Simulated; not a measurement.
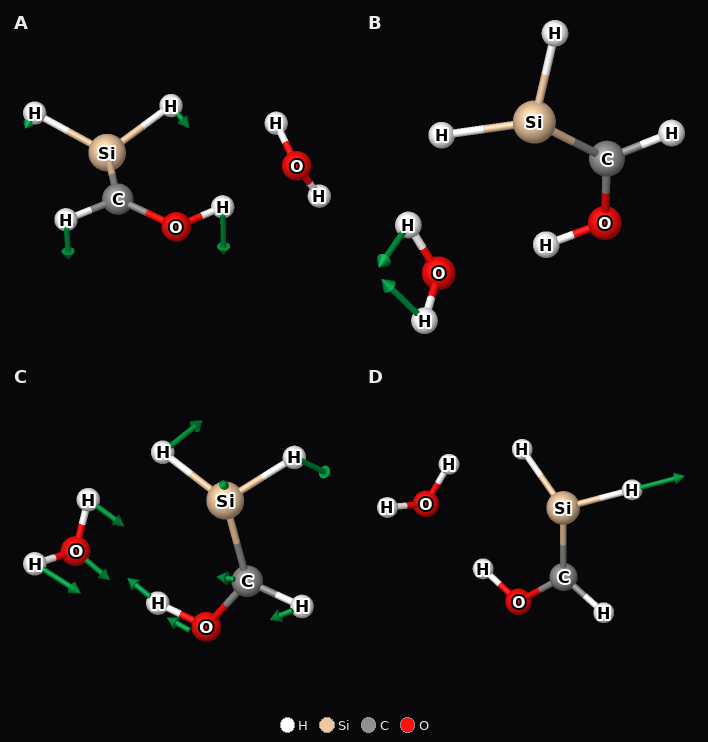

4 normal modes of one molecule or complex, as arrows. Harmonic vibrations computed with RKS PBE0-D4/def2-TZVP at a stationary point of the same level.

> Match the panels to the wavenumbers 213 cm⁻¹, 972 cm⁻¹, 1629 cm⁻¹, 2256 cm⁻¹.

A: 972 cm⁻¹
B: 1629 cm⁻¹, H–O–H bending
C: 213 cm⁻¹
D: 2256 cm⁻¹, Si–H stretching

The PBE0-D4/def2-TZVP vibrational analysis behind this (10 atoms in its input) took 69 s of wall time on 4 threads of Arm Neoverse V2. The host was shared, so the time is rough. The program was a development build.
